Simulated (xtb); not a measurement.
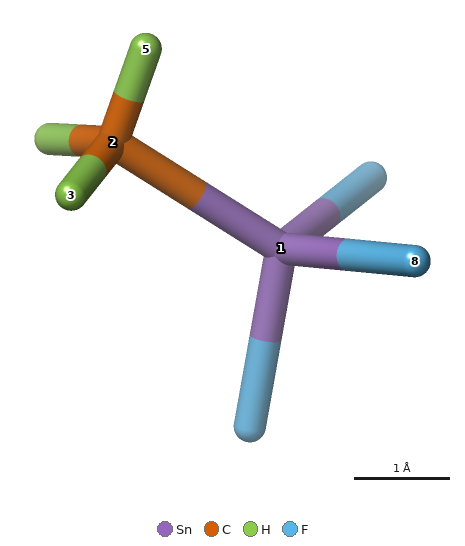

**Figure 1.** The input geometry (stick view, seen at an oblique angle; atoms are numbered from 1 in the order of the input). Sticks mark near contacts.

# Run report: CH3F3Sn, geometry relaxation (part 1 of 2)

The run: geometry relaxation of CH3F3Sn. Method and program: GFN2-xTB (xtb 6.7.1).

The geometry comes from this level: GFN2-xTB.

**The input (struc.tmol)**
```
$coord
     -0.003458198808      0.007880157940     -1.699090553174  sn
      0.004516445438     -0.008012438768      2.433627097816  c
     -1.955772052681      0.110416697462      3.015643846939  h
      1.091411323278      1.627432138528      3.017911518289  h
      0.882539894723     -1.770692276036      2.997767037800  h
      3.371441481684     -0.025379021854     -3.259305133448  f
     -1.661957434825      2.951808898449     -3.250215550789  f
     -1.728740356069     -2.893454155721     -3.256357160694  f
$end
```

**File input.inp**
```
$chrg 0
$spin 0
$end
```

Hardware: 1 thread of Intel Xeon @ 2.50GHz (Skylake/Cascade Lake), 189 GiB of memory available, shared host.

Run as:
```bash
xtb struc.tmol -I input.inp -o vtight --gfn 2 | tee struc.out
```

**Output**
```
* xtb version 6.7.1
   ID    Z sym.   atoms
    1   50 sn     1
    2    6 c      2
    3    1 h      3-5
    4    9 f      6-8

           -------------------------------------------------
          |                Calculation Setup                |
           -------------------------------------------------

          program call               : xtb struc.tmol -I input.inp -o vtight --gfn 2
          coordinate file            : struc.tmol
          omp threads                :                     1

           -------------------------------------------------
          |                 G F N 2 - x T B                 |
           -------------------------------------------------

      * Hamiltonian:
        H0-scaling (s, p, d)           1.850000    2.230000    2.230000
        zeta-weighting                 0.500000
      * Dispersion:
        s8                             2.700000
        a1                             0.520000
        a2                             5.000000
        s9                             5.000000
      * Repulsion:
        kExp                           1.500000    1.000000
        rExp                           1.000000
      * Coulomb:
        alpha                          2.000000
        third order                    shell-resolved
        anisotropic                    true
        a3                             3.000000
        a5                             4.000000
        cn-shift                       1.200000
        cn-exp                         4.000000
        max-rad                        5.000000

          ...................................................
          :                      SETUP                      :
          :.................................................:
          :  # basis functions                  29          :
          :  # atomic orbitals                  28          :
          :  # shells                           14          :
          :  # electrons                        32          :
          :  max. iterations                   250          :
          :  Hamiltonian                  GFN2-xTB          :
          :  restarted?                      false          :
          :  GBSA solvation                  false          :
          :  PC potential                    false          :
          :  electronic temp.          300.0000000     K    :
          :  accuracy                    1.0000000          :
          :  -> integral cutoff          0.2500000E+02      :
          :  -> integral neglect         0.1000000E-07      :
          :  -> SCF convergence          0.1000000E-05 Eh   :
          :  -> wf. convergence          0.1000000E-03 e    :
          :  Broyden damping             0.4000000          :
          :  net charge                          0          :
          :  unpaired electrons                  0          :
          ...................................................

 iter      E             dE          RMSdq      gap      omega  full diag
   1    -17.6030341 -0.176030E+02  0.199E+01    3.97       0.0  T
   2    -16.6758385  0.927196E+00  0.263E+01    9.05       1.0  T
   3    -19.9167760 -0.324094E+01  0.828E+00    3.98       1.0  T
   4    -19.9949337 -0.781576E-01  0.694E+00    3.79       1.0  T
   5    -20.0112149 -0.162812E-01  0.361E+00    3.83       1.0  T
   6    -20.0738103 -0.625954E-01  0.230E+00    3.60       1.0  T
   7    -20.0752816 -0.147133E-02  0.170E+00    3.61       1.0  T
   8    -20.0812385 -0.595684E-02  0.610E-01    3.64       1.0  T
   9    -20.0812715 -0.330525E-04  0.315E-01    3.63       1.0  T
  10    -20.0813965 -0.124958E-03  0.994E-02    3.63       1.0  T
  11    -20.0814101 -0.136656E-04  0.434E-03    3.63       8.1  T
  12    -20.0814102 -0.256976E-07  0.193E-03    3.63      18.3  T
  13    -20.0814102 -0.197052E-08  0.101E-03    3.63      35.0  T
  14    -20.0814102 -0.553996E-09  0.306E-04    3.63     115.7  T
  15    -20.0814102 -0.821956E-10  0.145E-04    3.63     244.6  T

   *** convergence criteria satisfied after 15 iterations ***

         #    Occupation            Energy/Eh            Energy/eV
      -------------------------------------------------------------
         1        2.0000           -0.9042056             -24.6047
       ...           ...                  ...                  ...
        10        2.0000           -0.5088548             -13.8466
        11        2.0000           -0.4981878             -13.5564
        12        2.0000           -0.4981782             -13.5561
        13        2.0000           -0.4917575             -13.3814
        14        2.0000           -0.4914744             -13.3737
        15        2.0000           -0.4914668             -13.3735
        16        2.0000           -0.4828747             -13.1397 (HOMO)
        17                         -0.3495644              -9.5121 (LUMO)
        18                         -0.1334945              -3.6326
        19                         -0.1334036              -3.6301
        20                         -0.0993757              -2.7041
        21                         -0.0969312              -2.6376
       ...                                ...                  ...
        28                          0.4118091              11.2059
      -------------------------------------------------------------
                  HL-Gap            0.1333102 Eh            3.6276 eV
             Fermi-level           -0.4162196 Eh          -11.3259 eV

 SCC (total)                   0 d,  0 h,  0 min,  0.012 sec
 SCC setup                      ...        0 min,  0.000 sec (  1.224%)
 Dispersion                     ...        0 min,  0.000 sec (  0.422%)
 classical contributions        ...        0 min,  0.000 sec (  0.202%)
 integral evaluation            ...        0 min,  0.002 sec ( 12.724%)
 iterations                     ...        0 min,  0.007 sec ( 58.167%)
 molecular gradient             ...        0 min,  0.003 sec ( 25.416%)
 printout                       ...        0 min,  0.000 sec (  1.622%)

         :::::::::::::::::::::::::::::::::::::::::::::::::::::
         ::                     SUMMARY                     ::
         :::::::::::::::::::::::::::::::::::::::::::::::::::::
         :: total energy             -20.021715399360 Eh    ::
         :: gradient norm              0.000334599321 Eh/a0 ::
         :: HOMO-LUMO gap              3.627556047078 eV    ::
         ::.................................................::
         :: SCC energy               -20.081406185512 Eh    ::
         :: -> isotropic ES            0.022889925361 Eh    ::
         :: -> anisotropic ES         -0.000583128749 Eh    ::
         :: -> anisotropic XC          0.000536442239 Eh    ::
         :: -> dispersion             -0.003698695129 Eh    ::
         :: repulsion energy           0.059690786153 Eh    ::
         :: add. restraining           0.000000000000 Eh    ::
         :: total charge               0.000000000000 e     ::
         :::::::::::::::::::::::::::::::::::::::::::::::::::::

      -----------------------------------------------------------
     |                   =====================                   |
     |                        A N C O P T                        |
     |                   =====================                   |
     |               Approximate Normal Coordinate               |
     |                Rational Function Optimizer                |
      -----------------------------------------------------------
      -----------------------------------------------------------
     |                   =====================                   |
     |                        A N C O P T                        |
     |                   =====================                   |
     |               Approximate Normal Coordinate               |
     |                Rational Function Optimizer                |
      -----------------------------------------------------------

          ...................................................
          :                      SETUP                      :
          :.................................................:
          :   optimization level         verytight          :
          :   max. optcycles                   200          :
          :   ANC micro-cycles                  20          :
          :   degrees of freedom                18          :
          :.................................................:
          :   RF solver                   davidson          :
          :   write xtbopt.log                true          :
          :   linear?                        false          :
          :   energy convergence         0.1000000E-06 Eh   :
          :   grad. convergence          0.2000000E-03 Eh/α :
          :   maxmium RF displ.          1.0000000          :
          :   Hlow (freq-cutoff)         0.1000000E-01      :
          :   Hmax (freq-cutoff)         5.0000000          :
          :   S6 in model hess.         20.0000000          :
          ...................................................

generating ANC from exact Hessian ...
Using Lindh-Hessian (1995)
 Shifting diagonal of input Hessian by    8.2201376747256579E-003
 Lowest  eigenvalues of input Hessian
    0.000000    0.000000    0.000000    0.000000    0.000000    0.000000
    0.010000    0.010561    0.010565    0.014728    0.014903    0.014958
    0.018736    0.018758    0.046112    0.137170    0.137256    0.167891
 Highest eigenvalues
    0.370367    0.489904    0.490603    0.596866    1.123682    1.124564

........................................................................
.............................. CYCLE    1 ..............................
........................................................................

 iter      E             dE          RMSdq      gap      omega  full diag
   1    -20.0814102 -0.200814E+02  0.230E-05    3.63       0.0  T
   2    -20.0814102  0.959233E-13  0.634E-06    3.63    5573.5  T
   3    -20.0814102 -0.135003E-12  0.161E-05    3.63    2193.9  T
     SCC iter.                  ...        0 min,  0.002 sec
     gradient                   ...        0 min,  0.002 sec
 * total energy  :   -20.0217154 Eh     change       -0.1301359E-10 Eh
   gradient norm :     0.0003346 Eh/α   predicted     0.0000000E+00 (-100.00%)
   displ. norm   :     0.0117207 α      lambda       -0.1210341E-05
   maximum displ.:     0.0073637 α      in ANC's #5, #7, #6, ...

........................................................................
.............................. CYCLE    2 ..............................
........................................................................

 iter      E             dE          RMSdq      gap      omega  full diag
   1    -20.0813881 -0.200814E+02  0.350E-02    3.63       0.0  T
   2    -20.0813881 -0.341718E-07  0.184E-02    3.63       1.9  T
   3    -20.0813877  0.398012E-06  0.200E-02    3.63       1.8  T
   4    -20.0813883 -0.562823E-06  0.461E-03    3.63       7.7  T
   5    -20.0813883 -0.759734E-08  0.313E-03    3.63      11.3  T
   6    -20.0813883 -0.108312E-09  0.178E-03    3.63      19.9  T
   7    -20.0813883 -0.739071E-08  0.246E-04    3.63     143.6  T
   8    -20.0813883 -0.559943E-10  0.153E-05    3.63    2308.1  T
     SCC iter.                  ...        0 min,  0.002 sec
     gradient                   ...        0 min,  0.002 sec
 * total energy  :   -20.0217147 Eh     change        0.6889093E-06 Eh
   gradient norm :     0.0003960 Eh/α   predicted    -0.6044285E-06 (-187.74%)
   displ. norm   :     0.0078645 α      lambda       -0.1550803E-05
   maximum displ.:     0.0059412 α      in ANC's #5, #7, #6, ...

........................................................................
.............................. CYCLE    3 ..............................
........................................................................

 iter      E             dE          RMSdq      gap      omega  full diag
   1    -20.0813776 -0.200814E+02  0.308E-02    3.63       0.0  T
   2    -20.0813777 -0.833252E-07  0.155E-02    3.63       2.3  T
   3    -20.0813776  0.847350E-07  0.972E-03    3.63       3.6  T
   4    -20.0813777 -0.944332E-07  0.312E-03    3.63      11.3  T
   5    -20.0813777 -0.101478E-07  0.141E-03    3.63      25.0  T
   6    -20.0813777  0.101929E-08  0.392E-04    3.63      90.2  T
   7    -20.0813777 -0.230360E-08  0.749E-05    3.63     472.1  T
     SCC iter.                  ...        0 min,  0.002 sec
     gradient                   ...        0 min,  0.003 sec
 * total energy  :   -20.0217159 Eh     change       -0.1171093E-05 Eh
   gradient norm :     0.0000894 Eh/α   predicted    -0.7757203E-06 ( -33.76%)
   displ. norm   :     0.0030477 α      lambda       -0.9620208E-07
   maximum displ.:     0.0019783 α      in ANC's #2, #9, #1, ...

........................................................................
.............................. CYCLE    4 ..............................
........................................................................

 iter      E             dE          RMSdq      gap      omega  full diag
   1    -20.0813731 -0.200814E+02  0.110E-02    3.63       0.0  T
   2    -20.0813731  0.119407E-08  0.589E-03    3.63       6.0  T
   3    -20.0813731  0.435655E-07  0.748E-03    3.63       4.7  T
   4    -20.0813731 -0.702461E-07  0.203E-03    3.63      17.4  T
   5    -20.0813731 -0.408745E-08  0.147E-03    3.63      24.1  T
   6    -20.0813731 -0.521773E-09  0.659E-04    3.63      53.6  T
   7    -20.0813731 -0.122789E-08  0.149E-04    3.63     237.4  T
     SCC iter.                  ...        0 min,  0.003 sec
     gradient                   ...        0 min,  0.003 sec
 * total energy  :   -20.0217159 Eh     change       -0.8701907E-08 Eh
   gradient norm :     0.0001294 Eh/α   predicted    -0.4795489E-07 ( 451.08%)
   displ. norm   :     0.0019134 α      lambda       -0.6793545E-07
   maximum displ.:     0.0011851 α      in ANC's #2, #1, #9, ...
```

Cost: the xtb run behind this (8 atoms in its input) took 0.1 s of wall time on one thread of Intel Xeon at 2.5 GHz (Skylake/Cascade Lake). The machine was shared, so the time is rough.
